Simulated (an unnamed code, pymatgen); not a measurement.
**Powder indexing, worked**

The list is the powder pattern of one crystalline phase, taken with Cu Kα (mean) X-rays, λ = 1.54184 Å. Its formula is Ca2ScP2. Its calculated density is 2.29 g/cm³.

The pattern is calculated, not measured: kinematic powder X-ray diffraction, neutral independent atoms without anomalous dispersion, Lorentz-polarisation factor of an unpolarised beam without monochromator (pymatgen; isotropic B of 0.42 Å² (Sc), 0.42 Å² (Ca) and 0.45 Å² (P)). In this Laue class inequivalent planes fall at the same angle; a line is named by one strong member, which may differ between radiations. Listed are lines of intensity 1 or more between 10° and 80°.

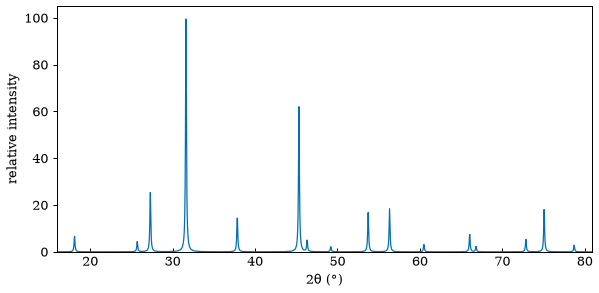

2θ in degrees (relative intensity): 18.099 (6.8), 25.708 (4.4), 27.293 (5.0), 27.296 (20), 31.620 (100), 37.843 (15), 45.323 (27), 45.328 (35), 46.316 (5.0), 49.188 (2.2), 53.717 (10), 53.720 (3.8), 53.722 (2.5), 56.310 (2.7), 56.317 (16), 60.479 (3.3), 66.036 (7.7), 66.803 (2.3), 72.852 (3.7), 72.857 (1.6), 75.063 (6.2), 75.070 (12), 78.709 (2.8)

Find the lattice, the cell and the symmetry.

A cell with hexagonal axes accounts for every line: 1/d² = 4(h² + hk + k²)/(3a²) + l²/c². Least squares over the listed lines gives 4/(3a²) = 0.083274 and 1/c² = 0.010406 Å⁻².

```
2θ (°)  1/d² obs  hkl  1/d² calc
18.099   0.04163  002    0.04163
25.708   0.08327  100    0.08327
27.293   0.09366  003    0.09366
27.296   0.09368  011    0.09368
31.620   0.12490  102    0.12490
37.843   0.17693  103    0.17693
45.323   0.24977  014    0.24978
45.328   0.24983  110    0.24982
46.316   0.26023  111    0.26023
49.188   0.29144  112    0.29145
53.717   0.34344  015    0.34343
53.720   0.34348  113    0.34348
53.722   0.34350  201    0.34350
56.310   0.37463  006    0.37463
```

(The table shows the first 14 lines; the rest index alike.) Cell: a = 4.0014 Å, c = 9.8028 Å; volume 135.9 Å³.

In the true structure no condition holds for general hkl: the lattice is primitive. The space group sets no further condition on zones or rows. Absences alone leave P3, P-3, P312, P321, P3m1, P31m, P-31m, P-3m1, P6, P-6, P6/m, P622, P6mm, P-6m2, P-62m and P6/mmm; intensities must choose among them.

Z = ρV/(1.6605 M) = 2.29 × 135.9/(1.6605 × 187.06) = 1.00, so Z = 1.

Structure used (Ca2ScP2, P-3m1 (no. 164)):

| site | atom | x | y | z |
| --- | --- | --- | --- | --- |
| 1a | Sc | 0 | 0 | 0 |
| 2d | Ca | 1/3 | 2/3 | 0.3044 |
| 2d | P | 1/3 | 2/3 | 0.8512 |

The structure is made up (other elements in a known structure type) and was relaxed with DFT (PBE) in that symmetry; it need not be stable.

Wall times of the underlying runs (Ca2ScP2), all on 4 threads of Intel Xeon Platinum 8375C at 2.90GHz (Ice Lake), shared host:

| program | run | level | atoms | k-mesh | cutoff | wall time |
| --- | --- | --- | --- | --- | --- | --- |
| pymatgen | X-ray powder pattern | – | – | – | – | 1.5 s |
| unnamed code | cell relaxation | PBE | 5 | 7×7×4 | 420 eV | 23 s |

[Logs are printed without paths, hosts, clocks, repeated set-up lines and the standing remarks that a program may print on its own settings, such as how far it seeks lower states.]

[A formula made up here can match a known compound.]
